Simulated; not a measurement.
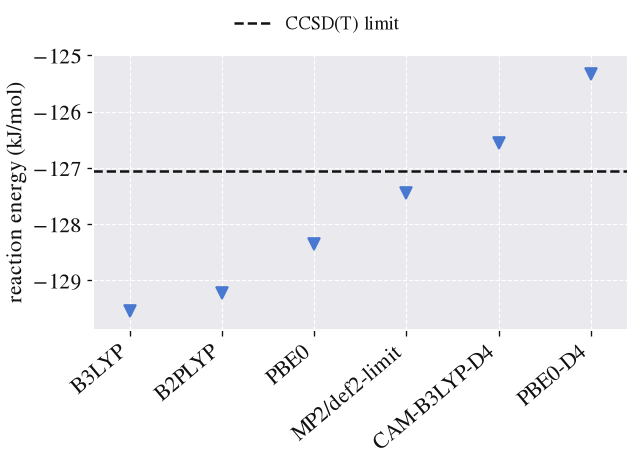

Electronic reaction energy of CH₅NZn (N[CH2][ZnH]) + H₂ ([H][H]) → CH₄Zn ([CH3][ZnH]) + NH₃ (N) (SMILES in brackets) at several levels (functionals in def2-TZVPP unless a basis is named), isolated molecules at PBE0-D4 triple-zeta geometries, minima by their frequencies, no zero-point or thermal terms. The line is frozen-core CCSD(T) at the basis limit (MP2 extrapolated from triple and quadruple zeta, plus CCSD(T) less MP2 in a smaller set). Choice of cores on heavy atoms: Zn/Cu 3s3p. B2PLYP holds a correlation term that converges slowly with the basis, so part of the distance to the limit is basis error. No dispersion term is added to B3LYP, B2PLYP and PBE0.

Question: Which level comes closest to the line (CCSD(T) limit), and which misses most?

Answer: Closest MP2/def2-limit (−127.4 kJ/mol), against −127.1 kJ/mol; farthest B3LYP (−129.5 kJ/mol).

Question: What range do the values span, the line included?

Answer: From −129.5 kJ/mol (B3LYP) to −125.3 kJ/mol (PBE0-D4).

Note: no scalar relativity up to krypton.
